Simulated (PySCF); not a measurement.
**SnCl3F: energy and gradient calculation**

- system: SnCl3F, SMILES [F][Sn]([Cl])([Cl])[Cl]
- method: HF/3-21G, RHF (PySCF 2.14.0)

The geometry comes from this level: PBE0-D4/def2-TZVP. Figures and captions count atoms from 1; the log counts them from 0 in places.

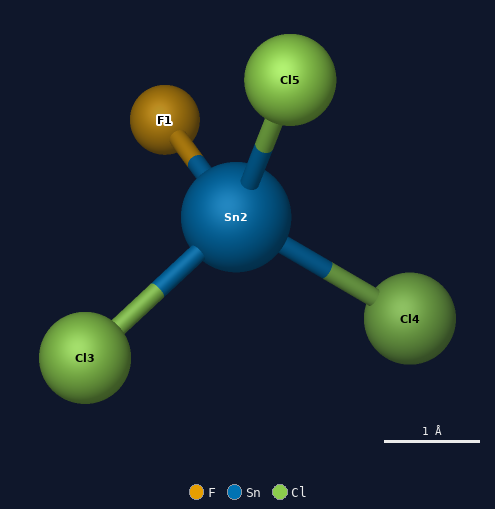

Fig. 1: The structure (ball-and-stick view, seen at a tilt; atoms are numbered from 1 in the order of the input). Sticks mark near contacts. Bond lengths as drawn: Cl–Sn 2.28 Å and F–Sn 1.89 Å.

Input (calc.py)
```python
import pyscf.grad
from pyscf import gto, scf

mol = gto.M(
    atom='''
F     -0.688805    -0.275522     3.554575
Sn    -0.010582    -0.004346     0.054991
Cl     3.281320    -2.638625    -0.824299
Cl    -3.581976    -1.186937    -2.041849
Cl     1.000232     4.105430    -0.743607
''',
    verbose=3,
    max_memory=1860,
    basis='3-21g',
    unit='bohr',
)

mf = scf.RHF(mol)
mf.conv_tol = 1e-10
mf.kernel()
if not mf.converged:
    mf = mf.newton().run(mf.mo_coeff, mf.mo_occ)

e_final = mf.e_tot
print('Final energy', e_final)
grad = mf.Gradients().kernel()
mf.analyze()
```

Command:
```bash
OMP_NUM_THREADS=1 python calc.py
```

Output
```
converged SCF energy = -7467.26193104815
Final energy -7467.261931048146
--------------- RHF gradients ---------------
         x                y                z
0 F    -0.0024145578    -0.0009630745     0.0124565950
1 Sn     0.0084185563     0.0033500735    -0.0433379771
2 Cl    -0.0245047609     0.0193774174     0.0074999986
3 Cl     0.0261588008     0.0086514622     0.0164797022
4 Cl    -0.0076580384    -0.0304158786     0.0069016813
----------------------------------------------
**** MO energy ****
MO #1   energy= -1035.05748260044  occ= 2
MO #2   energy= -156.399322194254  occ= 2
MO #3   energy= -145.545196659883  occ= 2
MO #4   energy= -145.54519659357   occ= 2
MO #5   energy= -145.544985801792  occ= 2
MO #6   energy= -104.154208649037  occ= 2
MO #7   energy= -104.153973433272  occ= 2
MO #8   energy= -104.153965965856  occ= 2
MO #9   energy= -31.7066524408612  occ= 2
MO #10  energy= -27.0820617593815  occ= 2
MO #11  energy= -27.0820615425179  occ= 2
MO #12  energy= -27.0809102629649  occ= 2
MO #13  energy= -26.1600531293024  occ= 2
MO #14  energy= -19.2491973911061  occ= 2
MO #15  energy= -19.249197293272   occ= 2
MO #16  energy= -19.2487269778079  occ= 2
MO #17  energy= -19.248126750145   occ= 2
MO #18  energy= -19.2481266428577  occ= 2
MO #19  energy= -10.548440770018   occ= 2
MO #20  energy= -10.5476585701166  occ= 2
MO #21  energy= -10.5476504051277  occ= 2
MO #22  energy= -8.01093024923589  occ= 2
MO #23  energy= -8.01092159573666  occ= 2
MO #24  energy= -8.01087120970276  occ= 2
MO #25  energy= -8.00709190893619  occ= 2
MO #26  energy= -8.00707571387289  occ= 2
MO #27  energy= -8.00707290184332  occ= 2
MO #28  energy= -8.00700628648819  occ= 2
MO #29  energy= -8.00682186650318  occ= 2
MO #30  energy= -8.00682002150449  occ= 2
MO #31  energy= -5.71966448008833  occ= 2
MO #32  energy= -4.10531255031229  occ= 2
MO #33  energy= -4.10531182571904  occ= 2
MO #34  energy= -4.10037793175293  occ= 2
MO #35  energy= -1.63026025277439  occ= 2
MO #36  energy= -1.59555757772703  occ= 2
MO #37  energy= -1.59555649415053  occ= 2
MO #38  energy= -1.58489080792501  occ= 2
MO #39  energy= -1.58489021417374  occ= 2
MO #40  energy= -1.51626318995615  occ= 2
MO #41  energy= -1.16171553111237  occ= 2
MO #42  energy= -1.13329301039807  occ= 2
MO #43  energy= -1.13328145377934  occ= 2
MO #44  energy= -0.721326557336454 occ= 2
MO #45  energy= -0.647564919973763 occ= 2
MO #46  energy= -0.647564352032855 occ= 2
MO #47  energy= -0.618178558343437 occ= 2
MO #48  energy= -0.561846425476789 occ= 2
MO #49  energy= -0.561842136712354 occ= 2
MO #50  energy= -0.525247987428105 occ= 2
MO #51  energy= -0.518635533153469 occ= 2
MO #52  energy= -0.518630562196755 occ= 2
MO #53  energy= -0.507659731689094 occ= 2
MO #54  energy= -0.507655475889648 occ= 2
MO #55  energy= -0.507163117743998 occ= 2
MO #56  energy= 0.00192477538071856 occ= 0
MO #57  energy= 0.115035050750295  occ= 0
MO #58  energy= 0.116802547485662  occ= 0
MO #59  energy= 0.116821148823154  occ= 0
MO #60  energy= 0.255204734611461  occ= 0
MO #61  energy= 0.317445109068301  occ= 0
MO #62  energy= 0.317451189181246  occ= 0
MO #63  energy= 0.383739957003215  occ= 0
MO #64  energy= 0.707189099670426  occ= 0
MO #65  energy= 0.707192601995722  occ= 0
MO #66  energy= 0.743103021810014  occ= 0
MO #67  energy= 0.743115343911054  occ= 0
MO #68  energy= 0.744180990523044  occ= 0
MO #69  energy= 0.823067244598513  occ= 0
MO #70  energy= 0.854016224814446  occ= 0
MO #71  energy= 0.856612634689053  occ= 0
MO #72  energy= 0.856628501487318  occ= 0
MO #73  energy= 0.918889285532328  occ= 0
MO #74  energy= 0.918892425119939  occ= 0
MO #75  energy= 1.03828177287008   occ= 0
MO #76  energy= 2.28016429002502   occ= 0
MO #77  energy= 2.28017723453889   occ= 0
MO #78  energy= 2.40352715656041   occ= 0
MO #79  energy= 3.64311450096373   occ= 0
 ** Mulliken atomic charges  **
charge of    0F =     -0.49846
charge of    1Sn =      1.49016
charge of    2Cl =     -0.33055
charge of    3Cl =     -0.33057
charge of    4Cl =     -0.33057
Dipole moment(X, Y, Z, Debye):  0.06148,  0.02384, -0.31533
```

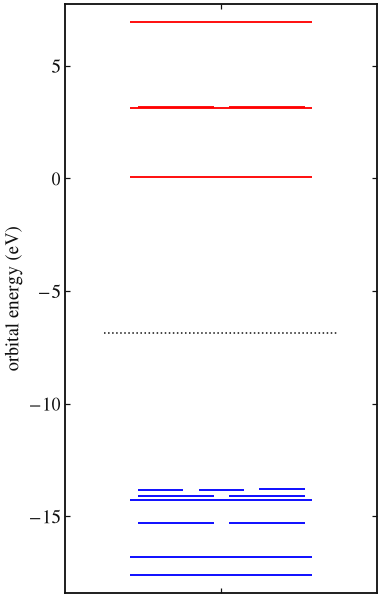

Fig. 2: Orbital energies near the frontier; the dotted line parts filled from empty levels, and levels within 0.02 eV of each other stand side by side. Highest filled −13.80 eV, lowest empty 0.05 eV, 13.85 eV apart.

Results in brief

```tsv
quantity	value
outcome	converged
total energy	−7467.261931 hartree
basis functions	79
largest force	2.277 eV/Å
HOMO	−13.80 eV
LUMO	0.05 eV
dipole moment	0.32 D
hardware	1 thread of Arm Neoverse V1, 24 GiB of memory available, shared host
wall time	6 s
peak memory	0.16 GiB
```

Notes

Further notes kept with the run: no relativistic term for heavy atoms.
